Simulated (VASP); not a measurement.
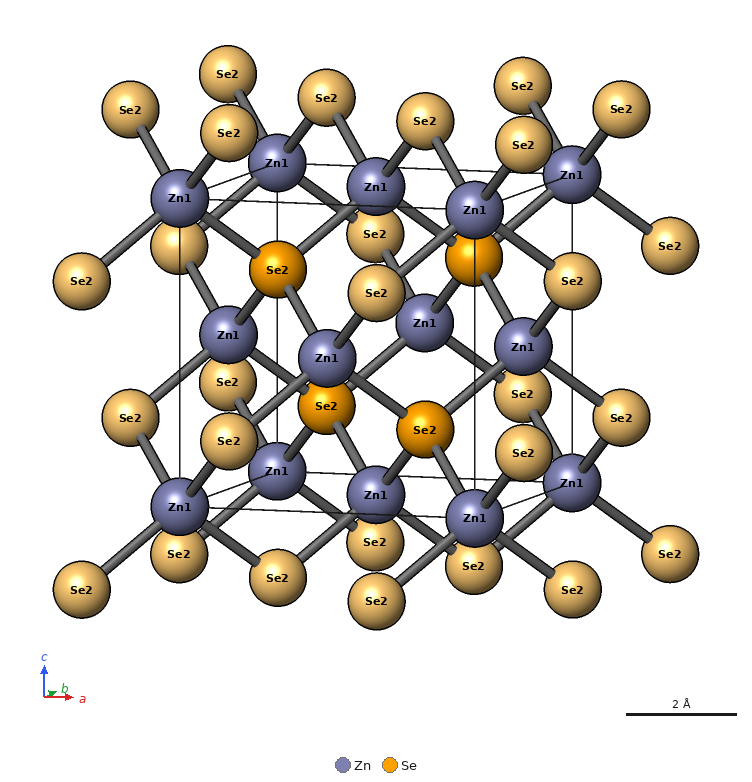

Fig. 1: The input geometry (ball-and-stick view of the cell 4 times as large as that of the calculation, set on its symmetry axes, seen slightly off an axis; neighbours outside the cell are drawn fainter; atoms are numbered from 1 in the order of the input). Near neighbours in the crystal (not all of them lie inside the picture): Zn has 4 Se at 2.45 Å; Se has 4 Zn at 2.45 Å.

# Single-point calculation of ZnSe

ZnSe (2 atoms in the cell), computed with DFT, plane waves, PAW, settings varied from a PBE run (VASP 6.6.1).

The structure was built on a prototype by a generator. The geometry comes from this level: r2SCAN (a point of a series of strains).

INCAR
```
ENCUT = 520.000000
SIGMA = 0.020000
EDIFF = 1.00e-07
GGA = PE
PREC = Accurate
IBRION = -1
ISIF = 2
ISMEAR = -1
NBANDS = 16
NSW = 0
LASPH = .TRUE.
LCHARG = .FALSE.
LWAVE = .FALSE.
LREAL = .FALSE.
ISPIN = 2
MAGMOM = 0.5 0.5
NELM = 59
```

KPOINTS
```
KPOINTS created by Atomic Simulation Environment
0
Gamma
8 8 8
0 0 0
```

POSCAR
```
Zn Se
 1.0000000000000000
    -0.0000000000000000    2.8324206848428668    2.8324206848428668
     2.8324206848428668    0.0000000000000000    2.8324206848428668
     2.8324206848428668    2.8324206848428668    0.0000000000000000
 Zn  Se
   1   1
Cartesian
  0.0000000000000000  0.0000000000000000 -0.0000000000000000
  1.4162103424214334  1.4162103424214334  1.4162103424214334
```

Machine: 1 CPU thread, shared host.

Run as:
```bash
mpirun -np 1 vasp_std
```

OSZICAR
```
N       E                     dE             d eps       ncg     rms          rms(c)
DAV:   1     0.863798892176E+02    0.86380E+02   -0.85151E+03  1856   0.123E+03
DAV:   2    -0.852749125482E+00   -0.87233E+02   -0.82136E+02  2056   0.248E+02
DAV:   3    -0.616835265029E+01   -0.53156E+01   -0.52952E+01  2344   0.603E+01
DAV:   4    -0.620973001734E+01   -0.41377E-01   -0.41374E-01  2200   0.564E+00
DAV:   5    -0.620992660338E+01   -0.19659E-03   -0.19658E-03  2368   0.356E-01    0.603E+00
DAV:   6    -0.602838029356E+01    0.18155E+00   -0.55509E-01  2656   0.238E+01    0.387E+00
DAV:   7    -0.601868382457E+01    0.96965E-02   -0.15029E-01  2040   0.331E+00    0.208E+00
DAV:   8    -0.601908103345E+01   -0.39721E-03   -0.13526E-02  2080   0.993E-01    0.795E-01
DAV:   9    -0.601898313931E+01    0.97894E-04   -0.10782E-03  2264   0.440E-01    0.282E-01
DAV:  10    -0.601902833181E+01   -0.45193E-04   -0.45720E-04  2304   0.217E-01    0.703E-02
DAV:  11    -0.601908634410E+01   -0.58012E-04   -0.71819E-05  2248   0.951E-02    0.378E-02
DAV:  12    -0.601912026896E+01   -0.33925E-04   -0.26538E-05  2168   0.369E-02    0.227E-02
DAV:  13    -0.601912476280E+01   -0.44938E-05   -0.46452E-06  2272   0.153E-02    0.388E-03
DAV:  14    -0.601912532172E+01   -0.55892E-06   -0.40104E-07  2256   0.619E-03    0.178E-03
DAV:  15    -0.601912559221E+01   -0.27049E-06   -0.35299E-07  2160   0.352E-03    0.780E-04
DAV:  16    -0.601912557182E+01    0.20396E-07   -0.17218E-08  1880   0.180E-03
   1 F= -.60191256E+01 E0= -.60191256E+01  d E =-.644055E-11  mag=     0.0000
```

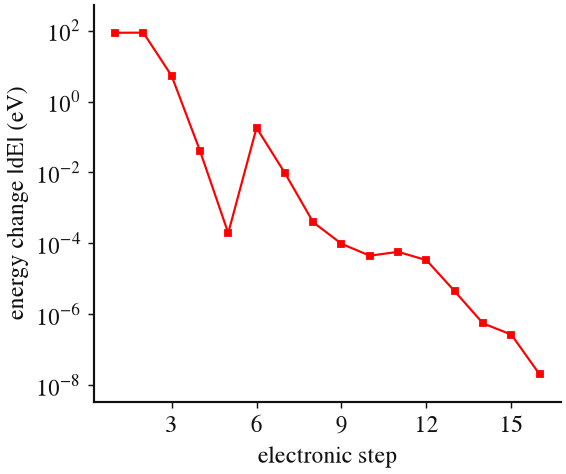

Fig. 2: Convergence of the self-consistent field: energy change |dE| against the electronic step. It takes 16 electronic steps. The density is held fixed in the first few steps, and dE rises again when its update begins.

Parts of OUTCAR
```
k-points           NKPTS =     29   k-points in BZ     NKDIM =     29   number of bands    NBANDS=     16

   NELECT =      18.0000    total number of electrons

   dimension x,y,z NGX =    30 NGY =   30 NGZ =   30
   dimension x,y,z NGXF=    60 NGYF=   60 NGZF=   60

  energy-cutoff  :      520.00
  volume of cell :       45.45
      direct lattice vectors                 reciprocal lattice vectors
     0.000000000  2.832420685  2.832420685    -0.176527450  0.176527450  0.176527450
     2.832420685  0.000000000  2.832420685     0.176527450 -0.176527450  0.176527450
     2.832420685  2.832420685  0.000000000     0.176527450  0.176527450 -0.176527450

 k-points in reciprocal lattice and weights: KPOINTS created by Atomic Simulation Env
   0.00000000  0.00000000  0.00000000       0.002
   0.12500000  0.00000000  0.00000000       0.016
   0.25000000  0.00000000  0.00000000       0.016
   0.37500000  0.00000000  0.00000000       0.016
   0.50000000  0.00000000  0.00000000       0.008
   0.12500000  0.12500000  0.00000000       0.012
   0.25000000  0.12500000  0.00000000       0.047
   0.37500000  0.12500000  0.00000000       0.047
   0.50000000  0.12500000  0.00000000       0.047
  -0.37500000  0.12500000  0.00000000       0.047
  -0.25000000  0.12500000  0.00000000       0.047
  -0.12500000  0.12500000  0.00000000       0.023
   0.25000000  0.25000000  0.00000000       0.012
   0.37500000  0.25000000  0.00000000       0.047
   0.50000000  0.25000000  0.00000000       0.047
  -0.37500000  0.25000000  0.00000000       0.047
  -0.25000000  0.25000000  0.00000000       0.023
   0.37500000  0.37500000  0.00000000       0.012
   0.50000000  0.37500000  0.00000000       0.047
  -0.37500000  0.37500000  0.00000000       0.023
   0.50000000  0.50000000  0.00000000       0.006
   0.37500000  0.25000000  0.12500000       0.047
   0.50000000  0.25000000  0.12500000       0.094
  -0.37500000  0.25000000  0.12500000       0.047
   0.50000000  0.37500000  0.12500000       0.047
  -0.37500000  0.37500000  0.12500000       0.094
  -0.25000000  0.37500000  0.12500000       0.047
  -0.37500000  0.50000000  0.12500000       0.023
  -0.25000000  0.50000000  0.25000000       0.012

 E-fermi :   2.0353

 k-point     1 :       0.0000    0.0000    0.0000
  band No.  band energies     occupation
      1     -11.6428      1.00000
      2      -4.9255      1.00000
      3      -4.9255      1.00000
      4      -4.9255      1.00000
      5      -4.5544      1.00000
      6      -4.5544      1.00000
      7       1.6257      1.00000
      8       1.6257      1.00000
      9       1.6257      1.00000
     10       2.9220      0.00000
     11       7.4258      0.00000
     12       7.4258      0.00000
     13       7.4258      0.00000
     14      11.5589      0.00000
     15      13.0890      0.00000
     16      13.0890      0.00000

 k-point     2 :       0.1250    0.0000    0.0000
  band No.  band energies     occupation
      1     -11.5419      1.00000
      2      -4.9187      1.00000
      3      -4.9096      1.00000
      4      -4.9096      1.00000
      5      -4.5558      1.00000
      6      -4.5558      1.00000
      7       0.3069      1.00000
      8       1.4733      1.00000
      9       1.4733      1.00000
     10       3.9073      0.00000
     11       7.3713      0.00000
     12       7.6801      0.00000
     13       7.6802      0.00000
     14      12.3057      0.00000
     15      12.3057      0.00000
     16      12.4243      0.00000

 k-point     3 :       0.2500    0.0000    0.0000
  band No.  band energies     occupation
      1     -11.2797      1.00000
      2      -4.8747      1.00000
      3      -4.8747      1.00000
      4      -4.8635      1.00000
      5      -4.5543      1.00000
      6      -4.5543      1.00000
      7      -1.4249      1.00000
      8       1.1476      1.00000
      9       1.1476      1.00000
     10       4.3773      0.00000
     11       8.0590      0.00000
     12       8.0590      0.00000
     13       8.1987      0.00000
     14      12.0693      0.00000
     15      12.0693      0.00000
     16      12.3491      0.00000

 k-point     4 :       0.3750    0.0000    0.0000
  band No.  band energies     occupation
      1     -10.9851      1.00000
      2      -4.8466      1.00000
      3      -4.8466      1.00000
      4      -4.6685      1.00000
      5      -4.5436      1.00000
      6      -4.5436      1.00000
      7      -2.8697      1.00000
      8       0.8641      1.00000
      9       0.8641      1.00000
     10       4.2554      0.00000
     11       8.0740      0.00000
     12       8.0740      0.00000
     13       9.6623      0.00000
     14      12.0738      0.00000
     15      13.1850      0.00000
     16      13.1850      0.00000

 k-point     5 :       0.5000    0.0000    0.0000
  band No.  band energies     occupation
      1     -10.8512      1.00000
      2      -4.8376      1.00000
      3      -4.8376      1.00000
      4      -4.5359      1.00000
      5      -4.5359      1.00000
      6      -4.3953      1.00000
      7      -3.6118      1.00000
      8       0.7556      1.00000
      9       0.7556      1.00000
     10       4.1709      0.00000
     11       8.0057      0.00000
     12       8.0057      0.00000
     13      10.2094      0.00000
     14      12.6054      0.00000
     15      14.7384      0.00000
     16      14.7384      0.00000

 [... the levels of 23 k-points are left out ...]

 k-point    29 :      -0.2500    0.5000    0.2500
  band No.  band energies     occupation
      1     -10.5772      1.00000
      2      -4.8082      1.00000
      3      -4.7176      1.00000
      4      -4.5873      1.00000
      5      -4.5842      1.00000
      6      -4.2533      1.00000
      7      -3.0661      1.00000
      8      -1.1443      1.00000
      9      -1.0441      1.00000
     10       7.1075      0.00000
     11       7.1852      0.00000
     12       8.5961      0.00000
     13       9.3310      0.00000
     14      13.3565      0.00000
     15      15.4002      0.00000
     16      15.7326      0.00000

  Total        0.6938840      0.6938840      0.6938840     -0.0000000     -0.0000000     -0.0000000
  in kB       24.4621252     24.4621252     24.4621252     -0.0000000     -0.0000000     -0.0000000
  external PRESSURE =      24.4621252 kB  Pullay stress =       0.0000000 kB

 POSITION                                       TOTAL-FORCE (eV/Angst)
 -----------------------------------------------------------------------------------
      0.00000      0.00000      0.00000        -0.000000     -0.000000     -0.000000
      1.41621      1.41621      1.41621         0.000000      0.000000      0.000000
 -----------------------------------------------------------------------------------
    total drift:                               -0.000001     -0.000001     -0.000001

  FREE ENERGIE OF THE ION-ELECTRON SYSTEM (eV)
  ---------------------------------------------------
  free  energy   TOTEN  =        -6.0191255718 eV

  energy  without entropy=       -6.0191255718  energy(sigma->0) =       -6.01912557
```

Results in brief

| quantity | value |
| --- | --- |
| outcome | converged |
| space group (tolerance 0.01 Å) | F-43m (216) |
| electrons treated | 18 |
| free energy | −6.0191 eV |
| Fermi energy | 2.035 eV |
| pressure | 2.45 GPa |
| largest force (length of the vector) | under 0.001 eV/Å |
| wall time | 55 s |
| peak memory | 0.2 GiB |

Remarks

Settings chosen away from the usual ones: ISPIN = 2; MAGMOM = 0.5 0.5; NELM = 59.

Hardware used: one MPI rank of Intel Xeon Platinum 8488C. The machine was shared with other jobs.
